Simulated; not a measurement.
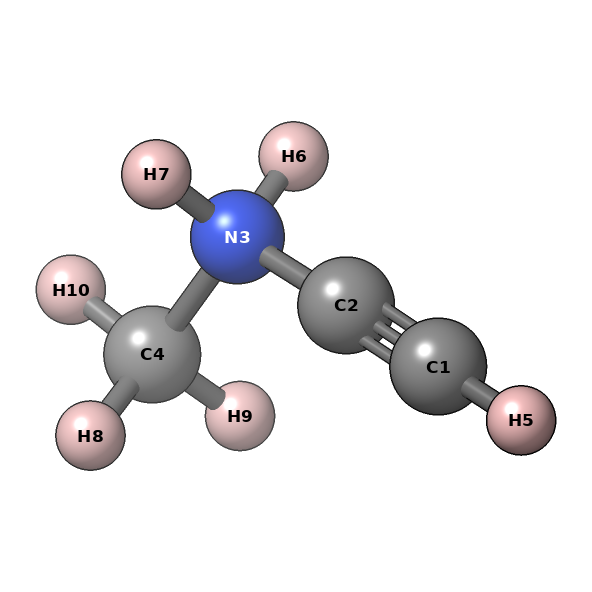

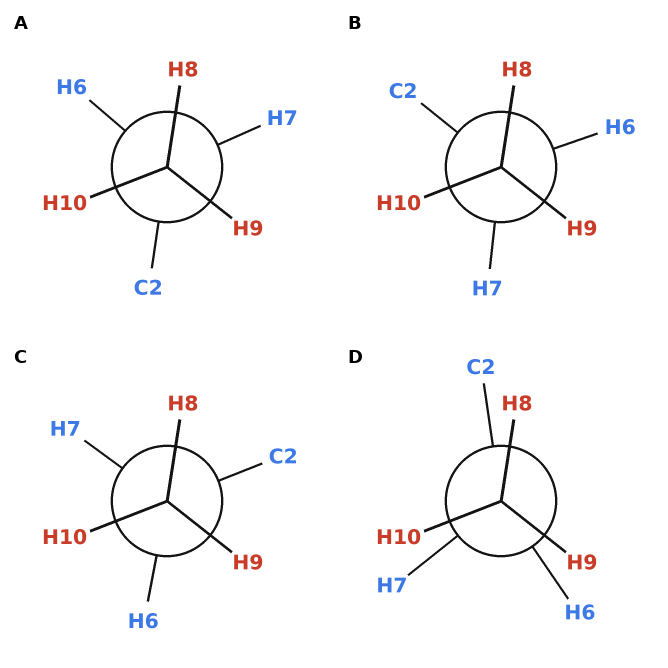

Distant atoms are faded towards the background colour. Bonds that would overlap in a projection are set slightly apart. State: charge +1, singlet. The computed structure is the end point of a PBE0-D4/def2-TZVP optimisation. No frequency run is at hand to confirm it as a minimum.

Q: Which Newman projection shows the view along C4–N3, with C4 in front?

A: C. The torsion angle H8–C4–N3–C2 is 60°, synclinal (gauche).

Time and hardware: the PBE0-D4/def2-TZVP relaxation behind this (10 atoms in its input) took 16 s of wall time on 2 threads of Arm Neoverse V2. The host was shared, so the time is rough. The program was a development build.
